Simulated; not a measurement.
# SiAs+ (triplet): trial inputs and their diagnosis

2 inputs are run for SiAs+ (triplet) as typed; the log has to tell whether the result can be used and what must change.

Program: an electronic-structure code, Gaussian basis. Level of theory: the settings change from run to run. These are calculated values, not measurements.

20 further runs of the same task are left out: 10 that didn't finish, 10 set aside as unsound or not needed. Runs told in other sessions of the task aren't counted.

## (1) The geometry

The geometry is a PBE0/def2-TZVP stationary point (not a proven minimum) of the parent state, kept for this charge and spin. No spin-orbit coupling is included. The filled d shell of As may be among the frozen orbitals whatever the setting's name suggests.

2 atoms, charge 1, spin multiplicity 3.

Atoms are counted from 1 here; the program's logs count them from 0.

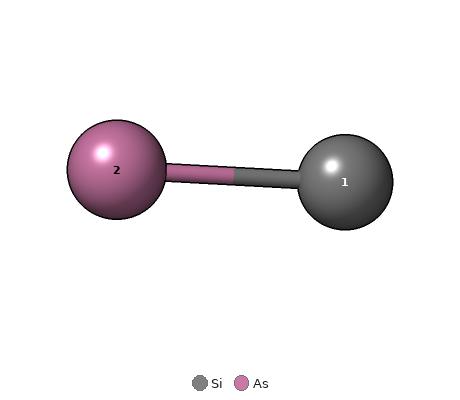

The structure; silicon grey, arsenic pink; atoms are numbered from 1 in the order of the file.

## (2) Try 1

The input, in.yaml:

```yaml
crystal:
  periodic: [false, false, false]
  atoms:
    - {symbol: Si, position_ang: [0.000000, 0.000000, 0.000000]}
    - {symbol: As, position_ang: [0.000000, 0.000000, 2.453600]}
basis:
  gaussian: {orbitals: STO-3G, fitting: {mean_field: def2-universal-jkfit}}
total_charge: 1
correlation: {method: fic_mrcisd_q, electrons: all, active_space: {window: {electrons: 4, orbitals: 4}}}
accuracy: high
magnetization: {spin_polarized: true, initial_magnetization: 2}
```

The run is started by

```bash
dft run in.yaml --threads 1 --pin off --events-out ev --progress --plain --max-ram 2393MiB
```

Output:

```text
Error: invalid value for `correlation.active_space`: it starts from restricted Hartree–Fock orbitals; set hamiltonian.xc: hf without magnetization.spin_polarized
```

It took 0.03 s on 1 thread of Intel Xeon at 2.80GHz, shared host.

**Diagnosis.** The run was refused. An active space is asked on unrestricted orbitals. To mend it, drop spin_polarized: true.

## (3) Try 2

The input, in.yaml:

```yaml
crystal:
  periodic: [false, false, false]
  atoms:
    - {symbol: Si, position_ang: [0.000000, 0.000000, 0.000000]}
    - {symbol: As, position_ang: [0.000000, 0.000000, 2.453600]}
basis:
  gaussian: {orbitals: aug-cc-pVDZ}
total_charge: 1
magnetization: {spin_polarized: true, initial_magnetization: 2}
hamiltonian: {xc: {name: PBE0}}
correlation: {method: ccsdt, electrons: outside_noble_gas, diis_vectors: 1}
scf: {lower_state_search: full}
frozen_core: true
```

Launched as before.

Output:

```text
Error: YAML parse error: error: line 13 column 1: unknown field `frozen_core`, expected one of crystal, accuracy, basis, kpoints, hamiltonian, magnetization, projection, total_charge, correlation, batch, efield, external_charges, scf, relax, neb, saddle, md, ramp, phonons, dielectric, real_time, elastic, magnetic_configurations, gw, evaluate, workflow, output, checkpoint, execution
  --> <input>:13:1
   |
11 | correlation: {method: ccsdt, electrons: outside_noble_gas, diis_v…
12 | scf: {lower_state_search: full}
13 | frozen_core: true
   | ^ unknown field `frozen_core`, expected one of crystal, accuracy, basis, kpoints, hamiltonian, magnetization, projection, total_charge, correlation, batch, efield, external_charges, scf, relax, neb, saddle, md, ramp, phonons, dielectric, real_time, elastic, magnetic_configurations, gw, evaluate, workflow, output, checkpoint, execution
```

Run time: 0.03 s. Hardware: 1 thread of Intel Xeon at 2.80GHz, shared host.

What is wrong: The run was refused. The input holds a key that the program doesn't read here. To mend it, remove it or spell it as the reference does.

## (4) Summary

| try | level | ended | cause | time |
| --- | --- | --- | --- | --- |
| 1 | MRCISD+Q(4,4)/STO-3G | refused | an active space is asked on unrestricted orbitals | 0.03 s |
| 2 | CCSDT/aug-cc-pVDZ | refused | the input holds a key that the program doesn't read here | 0.03 s |

2 refused.
